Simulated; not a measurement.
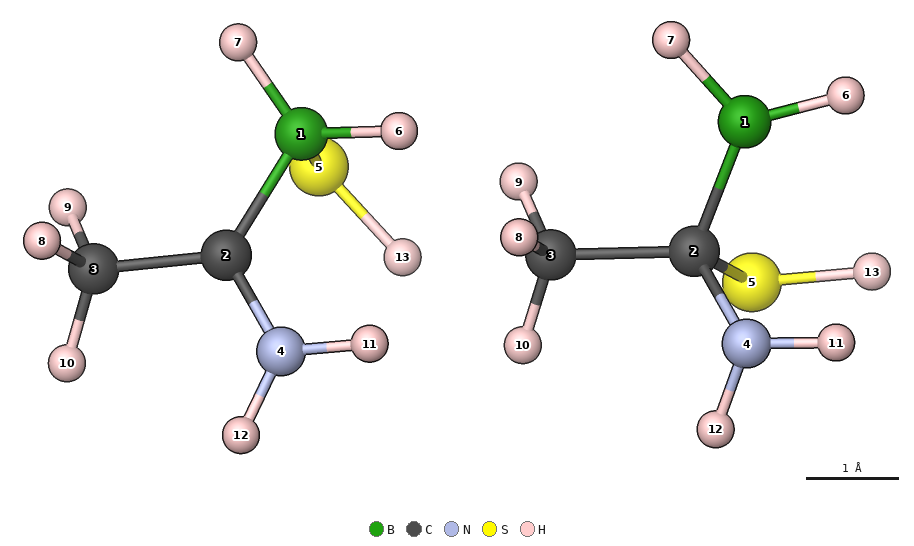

Two geometries of C₂H₈BNS, drawn at one scale. One is the start of a relaxation, the other its converged end. The picture is a ball-and-stick view, seen face on.

The calculation used an electronic-structure code, RKS r2SCANh-D4/def2-SVP. (no spin polarisation; force threshold 0.015 eV/Å; at most 40 steps)

### Which one is relaxed?

The left one is the relaxed one. The run was meant to prepare an end point of a later path (torsion) calculation, from a guessed geometry; whether the relaxed structure still is that end point isn't judged here. The atom that moves furthest after the best rigid fit is S5 (1.29 Å). Largest moves by element: S 1.29 Å, H 0.59 Å, B 0.42 Å, C 0.41 Å, N 0.13 Å. Near-neighbour distances that change, for instance: B1–S5 2.796 → 1.953 Å, C2–S5 1.845 → 2.597 Å, N4–S5 2.687 → 3.404 Å, C3–S5 2.776 → 3.284 Å. New bonds form: B1–S5 (2.80 → 1.95 Å). Bonds break: C2–S5 (1.85 → 2.60 Å). Bond angles that change, for instance: C2–N4–H12 108.4° → 123.1°, B1–C2–N4 107.0° → 120.1°, C2–B1–H6 125.1° → 112.8°. Over 18 accepted moves (19 points after the start) the energy falls by 137.9 kJ/mol. The largest force component goes from 3.2 to 0.0058 eV/Å. The line search rejected the trial step at point 11 of the run, counted from 0.

The r2SCANh-D4/def2-SVP relaxation behind this (13 atoms in its input) needed 80 s (wall time) on 2 threads of Intel Xeon 6975P-C (Granite Rapids), with a peak memory of 0.32 GiB. The command was `dft run input.yaml --threads 2 --pin off --max-ram 3072MiB --backend cpu --events-out ev --progress --plain --runs-dir out`. The host was shared with other jobs. The program was a development build.
